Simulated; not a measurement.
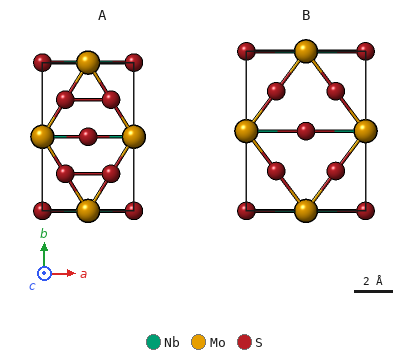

Two geometries of solid NbMoS3 (a generated structure, set up in Cmmm) (coarse preliminary run), drawn at one scale. One is the start of a relaxation, the other its converged end. A ball-and-stick model of the conventional cell (2 times the calculation's cell), seen along the c axis. Lengths and directions refer to the drawn axes.

Computed with an electronic-structure code, DFT PBE, scalar-relativistic, plane waves, PAW. (plane-wave cutoff 420 eV; k-point mesh 4 × 4 × 4; occupations gaussian; smearing width 0.1 eV; collinear spin; cell and atoms relaxed; force threshold 0.04 eV/Å; at most 70 steps)

Which geometry has the lower energy?

Answer. Structure A is the relaxed one. The atoms keep their places relative to the cell (all moves are under 0.005 Å). Cell: a 6.306 → 4.841 Å (−23.2 %), b 8.444 → 7.850 Å (−7.0 %), c 4.716 → 5.509 Å (+16.8 %). Volume −16.6 %. Near-neighbour distances that change, for instance: Nb–S 3.153 → 2.421 Å, S–S 3.153 → 2.421 Å, Mo–Nb 2.358 → 2.754 Å, Mo–S 2.635 → 2.306 Å. Bond angles that change, for instance: S–Mo–S 73.5° → 63.3°, S–Mo–S 106.5° → 116.7°. The space group stays Cmmm (No. 65). After 8 accepted moves (9 points after the start) the energy has fallen by 764 meV per atom. All forces vanish by symmetry, so only the cell relaxes. Pressure: −11.42 GPa at the start and 0.12 GPa at the end. The SCF was repeated once at an unchanged geometry on a basis and grid sized afresh for the cell, which shifted the energy by 0.9 meV per atom at most. The program noted that the starting moments weren't kept. The run may lie on a higher electronic state than the lowest, so the end point isn't shown to be the ground-state structure. The run took 3.9 min on 1 thread of Arm Neoverse V1, on a shared host, peak memory 0.47 GiB.
